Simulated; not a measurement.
## Single-point calculation of GaP

System: GaP (4 atoms in the cell).
Method: DFT, PBE, plane waves, PAW.

The structure was built on a prototype by a generator. The run did not end well. The geometry comes from this level: r2SCAN. It belongs to a series of runs on one base structure; here: scf.eigensolver.kind = dense. Figures and captions count atoms from 1; the log counts them from 0 in places.

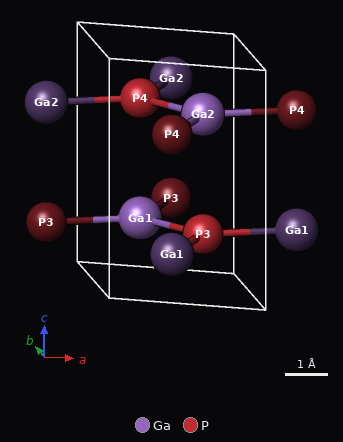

The input geometry (ball-and-stick view of the cell of the calculation, seen slightly off an axis; neighbours outside the cell are drawn fainter; atoms are numbered from 1 in the order of the input).

Input file:
```yaml
crystal:
  lattice:
    - [3.9933436476, 0.0, 0.0]
    - [-1.9966718238, 3.4583370449, 0.0]
    - [0.0, 0.0, 5.9289527048]
  atoms:
    - { symbol: Ga, position: [0.3333333333, 0.6666666667, 0.25] }
    - { symbol: Ga, position: [0.6666666667, 0.3333333333, 0.75] }
    - { symbol: P, position: [0.6666666667, 0.3333333333, 0.25] }
    - { symbol: P, position: [0.3333333333, 0.6666666667, 0.75] }
kpoints:
  mp_grid: { grid: [6, 6, 4] }
hamiltonian:
  xc: pbe
scf:
  occupations: { method: fermi_dirac, width: 0.02 }
  n_extra_bands: 5
  eigensolver: { kind: dense }
output:
  forces: true
  stress: true
  eigenvalues: true
```

Hardware: 4 threads of Arm Neoverse N1, 16 GiB of memory available, shared host.

Run as:
```bash
dft run input.yaml --threads 4 --pin off --max-ram 3686MiB --backend cpu --events-out ev --progress --plain --runs-dir out
```

The program's output:
```
scf.n_extra_bands = 5 over 18 filled bands (N_el = 36.0): the run solves 23 bands
Engine: dft, aarch64-unknown-linux-gnu
Pseudopotentials: kind: paw
Pseudopotential: Ga, paw, valence charge 13, recommended cutoff 420 eV (normal), Ga.paw
Pseudopotential: P, paw, valence charge 5, recommended cutoff 420 eV (normal), P.paw
Functional definition: PBE
  parameter kappa = 0.804
  parameter beta = 0.06672455060314922
  exchange = pbe_x(kappa = kappa, mu = beta*pi^2/3)
  correlation = pbe_c(beta = beta)
Crystal: 4 atoms, lattice volume = 81.881 Å³
Basis set: ecut = 420 eV, 1591 PW (Γ), exchange–correlation on 54×54×80 points (8 copies of the dense FFT grid, shifted against one another)
Bands: 23, of which v1, the nominal top of the filled ones, is band 18 counted from 1 (17 counted from 0)
Symmetry: 24 space group operations
Space group: P63/mmc (ITA 194), of the structure as read, at distance tolerance 4.3e-5 Å
k-points: 21 of 144
Non-local potential: Ga, projectors of the file, l = 0: 2, l = 1: 2, l = 2: 3, l = 3: 1
Non-local potential: P, projectors of the file, l = 0: 2, l = 1: 2, l = 2: 2
PAW form: soft (Blöchl's): semilocal exchange-correlation on the pseudo side does not see the compensation charge
PAW one-centre angular grid: Ga, 590 points (default); XC on 64 Gauss nodes
PAW one-centre angular grid: P, 110 points (default); XC on 64 Gauss nodes
Initial density: superposition of atomic densities (neutral atoms: chi_scale 0, normalization atom), corrected by the library's trained network
Initial wavefunctions: pseudopotential atomic-orbital guess
Eigensolver: Dense (21 Hₖ)
Functional: x = pbe(κ = 0.804, μ = 0.2195149727645171), c = pbe(β = 0.06672455060314922)
SCF iter   1: F=—  HF=-9077.645919 eV  |F-HF|=—  |Δ(HF+E_count)|=         —  Δρ=1.17e-3  dr2=6.47e-4  ethr=1.00e-1
preconditioner: auto → Resta (q_TF=auto, 2.379 Å⁻¹)  ε∞=4.0  [insulator: Δε(μ)=0.153 eV  Ē_g=14.184 eV  σ=0.020 eV  W_gap=0.51  n_scr=22 (ndim 8)  ℏωp=24.6 eV  f_vac=0.030  D(μ)=0.36/eV (n_scr^D=0)  ε∞_Penn≈4.0]
SCF iter   2: F=—  HF=-9077.646715 eV  |F-HF|=—  |Δ(HF+E_count)|=   7.96e-4  Δρ=6.72e-4  dr2=2.56e-4  ethr=1.80e-6
```

What the run reported:

| quantity | value |
| --- | --- |
| outcome | stopped at the time limit |
| space group (tolerance 0.01 Å) | P6₃/mmc (194) |
| wall time | 66 s (CPU time 4.1 min) |
| peak memory | 1.8 GiB |

Diagnosis:

Settings chosen away from the usual ones: scf.eigensolver.kind = dense. The run was cut off by its time limit, so the output is incomplete.
